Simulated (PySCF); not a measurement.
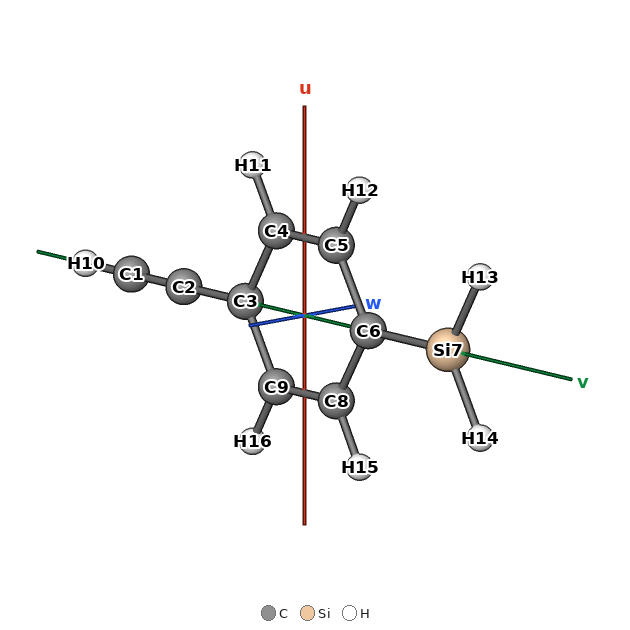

The lines u, v and w are the principal axes of the g tensor. Charge 0, doublet. The computed structure is the end point of a GFN2-xTB optimisation. No frequency run is at hand to confirm it as a minimum. Level of theory: UKS B3LYP, pcH-1 on C H Si, non-relativistic, mean-field spin-orbit, GIAO (PySCF 2.14.0).

### Along which axis does g lie farthest from the free-electron value?

Along v (in the molecular plane, nearly parallel to the C6–Si7 bond): the shift is 2546 ppm.

Give the principal values and shifts.

```csv
axis,g,shift (ppm)
u,2.00374,1420
v,2.00487,2546
w,2.00218,−136
```

The geometry is semi-empirical. Around Si such bond lengths and angles can be off by a tenth of an ångström or more and by several degrees, and values that hang on the shape move with them.

The PySCF run behind this (16 atoms in its input) took 1.9 min of wall time on one thread of Arm Neoverse V1, with a peak memory of 1.1 GiB. The host was shared with other jobs.
